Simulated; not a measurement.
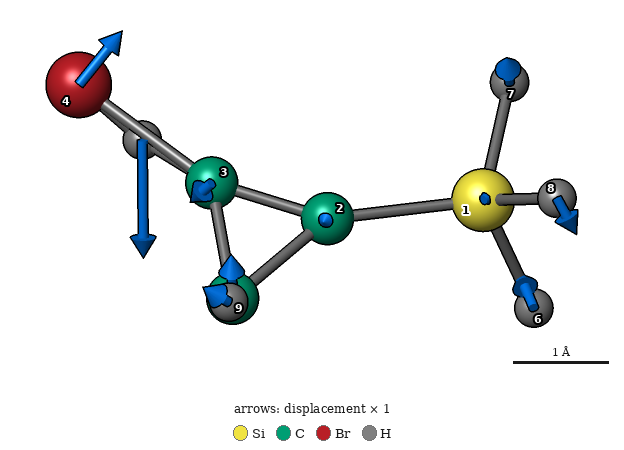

This is a relaxation of C₃H₅BrSi. The starting structure is drawn; blue arrows show the displacements, at their true length. The two geometries are superimposed by the best rigid fit.

A ball-and-stick model, seen from a free direction.

The run was meant to prepare an end point of a later path (hydrogen shift) calculation, from a guessed geometry; whether the relaxed structure still is that end point isn't judged here.

Computed with RKS LDA/def2-SVP.

Input file:
```yaml
crystal:
  periodic: [false, false, false]
  atoms:
    - { symbol: Si, position_ang: [-1.4638, -0.5553, 0.2381] }
    - { symbol: C, position_ang: [0.061, 0.0246, -0.1228] }
    - { symbol: C, position_ang: [0.9724, 0.4019, -0.9337] }
    - { symbol: Br, position_ang: [1.7668, 0.7704, -2.4894] }
    - { symbol: C, position_ang: [1.349, 0.3814, 0.4419] }
    - { symbol: H, position_ang: [-2.238, 0.4708, 1.0885] }
    - { symbol: H, position_ang: [-2.2973, -0.6981, -0.9976] }
    - { symbol: H, position_ang: [-1.4584, -1.7897, 0.9427] }
    - { symbol: H, position_ang: [1.9794, -0.4001, 0.8493] }
    - { symbol: H, position_ang: [1.14826, 0.98648, -1.83672] }
basis:
  gaussian: { orbitals: def2-SVP }
hamiltonian:
  xc: lda
relax:
  f_tol: 0.02
  max_steps: 50
```

Run as
```bash
dft run input.yaml --threads 2 --pin off --max-ram 3072MiB --backend cpu --events-out ev --progress --plain --runs-dir out
```

Question: Atoms of which element are displaced furthest, and by how much?

Answer: Hydrogen: up to 1.31 Å, against 0.75 Å for bromine.

Question: What did the optimiser do to the structure, and how much energy did it gain?

Answer: The largest move after the best rigid fit is that of H10, 1.31 Å. Largest moves by element: H 1.31 Å, Br 0.75 Å, C 0.58 Å, Si 0.11 Å. Near-neighbour distances that change, for instance: Br4–H10 0.925 → 2.523 Å, C2–C3 1.277 → 1.489 Å, Si1–C2 1.671 → 1.843 Å, C3–Br4 1.785 → 1.953 Å. Bonds break, among them: Br4–H10 (0.92 → 2.52 Å). Bond angles that change, for instance: Br4–C3–H10 25.3° → 107.8°, C2–C3–Br4 158.7° → 118.9°, C2–C5–H9 119.0° → 148.8°. Among other motions, torsion angles change about Si1–C2 by about 60°. After 28 accepted moves (30 points after the start) the energy has fallen by 19.627 eV. Largest force component: 45 eV/Å at the start, 0.0091 eV/Å at the end. The line search rejected the trial steps at points 16, 22 of the run, counted from 0. The run took 33 s on 2 threads of Intel(R) Xeon(R) 6975P-C (Granite Rapids), on a shared host, peak memory 0.26 GiB.
